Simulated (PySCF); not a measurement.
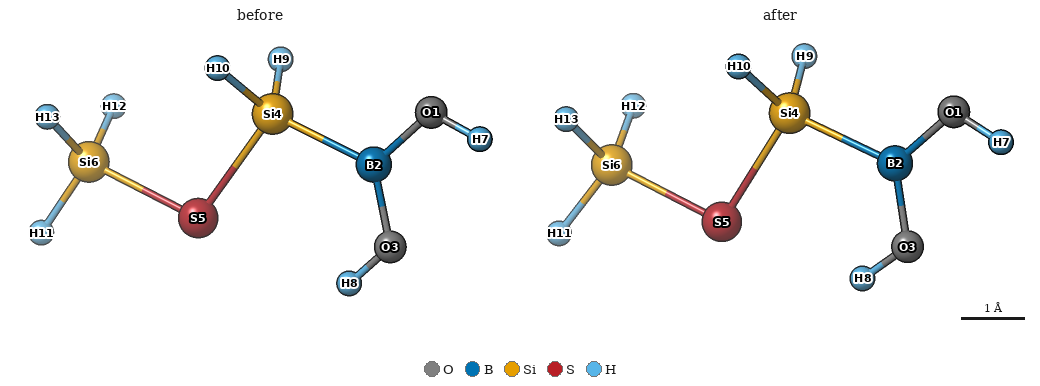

The structure of BSi₂H₇SO₂ before (left) and after (right) a relaxation, at one scale.

The picture is a ball-and-stick view, seen at a tilt.

The start comes from GFN2-xTB.

The calculation used PySCF 2.14.0, density-fitted response routines, PBE0-D3(BJ)/def2-SVP geometry optimisation, gas phase. 

Q: Summarise the run.

A: The largest move after the best rigid fit is that of H8, 0.13 Å. By element the largest moves are H 0.13 Å, S 0.08 Å, Si 0.07 Å, O 0.05 Å, B 0.03 Å. Among the contacts that change: B2–Si4 1.968 → 2.034 Å, Si6–H11 1.452 → 1.490 Å, Si6–H12 1.457 → 1.493 Å, Si4–H10 1.469 → 1.497 Å. Bond angles that change, for instance: S5–Si4–H9 104.7° → 109.5°, B2–Si4–H9 118.4° → 114.0°, S5–Si6–H11 103.0° → 106.7°. After 5 geometry steps the energy has fallen by 4.50 kcal/mol. Largest force component: 1.5 eV/Å at the start, 0.011 eV/Å at the end.

The PBE0-D3(BJ)/def2-SVP geometry optimisation behind this (13 atoms in its input) took 36 s of wall time on one thread (processor not recorded).
